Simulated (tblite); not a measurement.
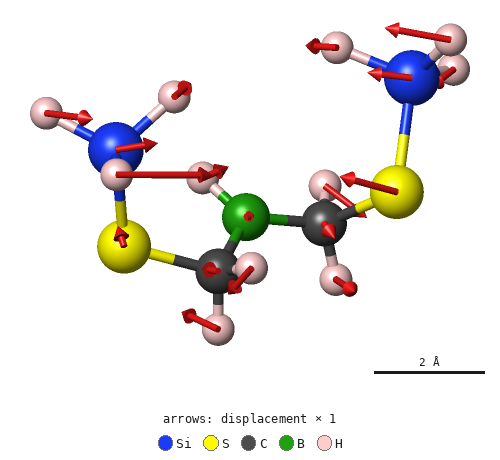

A relaxation of C$_{2}$H$_{11}$BS$_{2}$Si$_{2}$. The starting structure is drawn; red arrows show the displacements, at their true length. The two geometries are superimposed by the best rigid fit.

Style: ball-and-stick. Shown at a tilt.

The calculation used tblite, GFN2-xTB geometry optimisation, gas phase. 

### Describe the change and its energy.

An H atom moves most after the best rigid fit: 1.86 Å. By element the largest moves are H 1.86 Å, S 1.27 Å, Si 0.84 Å, C 0.54 Å, B 0.20 Å. Some distances before and after: B–S 2.823 → 2.084 Å, H–Si 1.495 → 1.459 Å, B–C 1.594 → 1.560 Å, C–H 1.115 → 1.084 Å. Among the angles between lasting bonds that change: S–C–B 111.7° → 75.0°, B–C–H 108.3° → 122.9°, C–S–Si 112.8° → 102.8°. Among other motions, torsion angles change about S–Si by about 40°, S–Si by about 30°, B–C by about 25°. After 239 geometry steps the energy has fallen by 0.703 eV.

The GFN2-xTB geometry optimisation behind this (18 atoms in its input) took 4 s (wall time) on one thread of Arm Neoverse N1, with a peak memory of 0.18 GiB. The host was shared, so the time is rough.
